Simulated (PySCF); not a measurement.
## Electronic structure of C$_{6}$H$_{11}$NSi$_{2}$ (SMILES CC#CC#CCN([SiH3])[SiH3]) in real space

Input

```
{"job": {"kind": "uv", "xc": "B3LYP", "basis": "def2-SVPD", "ip": true}, "charge": 0, "multiplicity": 1}
C      5.003080    -0.782152    -0.760726
C      3.642745    -0.523357    -0.333733
C      2.498670    -0.305805     0.025461
C      1.211627    -0.062456     0.429598
C      0.068509     0.155136     0.793515
C     -1.316599     0.406312     1.189831
N     -2.277559     0.355035     0.088156
Si    -2.504171     1.818086    -0.848064
Si    -2.815242    -1.229809    -0.431278
H      5.602593    -1.201508     0.062878
H      5.025341    -1.502666    -1.593740
H      5.495652     0.142780    -1.100271
H     -1.372008     1.393342     1.685946
H     -1.602363    -0.326478     1.967836
H     -2.669406     2.956118     0.108759
H     -3.729289     1.642126    -1.679575
H     -1.353622     2.143711    -1.748432
H     -4.018239    -1.043483    -1.292409
H     -3.153696    -2.021804     0.791787
H     -1.786200    -1.995994    -1.201880
```

Command:

```sh
OMP_NUM_THREADS=1 python probes_run.py task.json out
```

Geometry: PBE0-D3(BJ)/def2-SVP.

The calculation used B3LYP/def2-SVPD, SCF density, gas phase (PySCF).

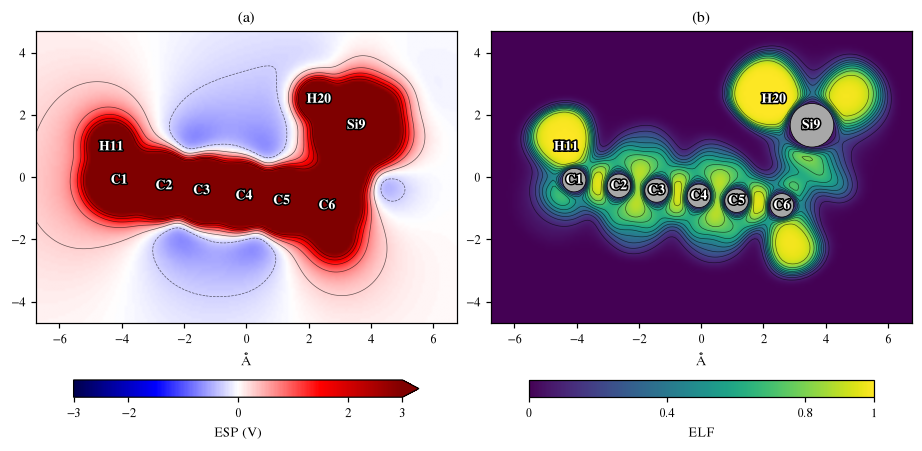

Figure 1. (a) electrostatic potential; (b) ELF on the plane of atoms C2, C1 and H11. Grey discs cover the atomic cores in the ELF map.

What does the map show?

Answer. The section cuts through C, Si and H sites.
C–C (1.22 Å): the ELF peaks at about 0.85 between the atoms: a short, multiple covalent bond.
C–H (1.10 Å): the ELF climbs to about 1 towards the hydrogen, as it does in any bond to H; an ordinary covalent bond to hydrogen.
C–C (1.37 Å): the ELF peaks at about 0.95 between the atoms: localised, covalent bonding.
Si–H (1.50 Å): the ELF climbs to about 1 towards the hydrogen.
In this plane, outside the dense part of the molecule, the potential is most negative (−0.7 V) near C3.

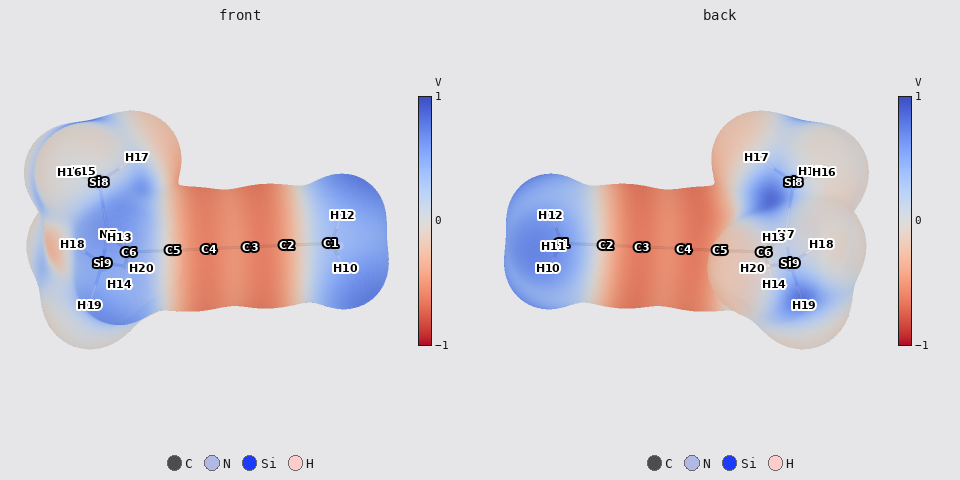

Figure 2. The electrostatic potential painted on the density surface at 0.001 e/bohr³, seen from the front and from behind; red is negative and blue positive.

Describe the electrostatic potential map.

Answer. The most negative region (about −0.6 V) lies over C3, C4 and C5, the most positive (about +0.8 V) over the H and Si atoms.

How polar is the molecule by this calculation?

Answer. Its dipole moment is 1.19 D.

The TDDFT B3LYP/def2-SVPD run behind this (20 atoms in its input) took 7.2 min of wall time on one thread of Arm Neoverse V1, with a peak memory of 1.2 GiB. The host was shared, so the time is rough.
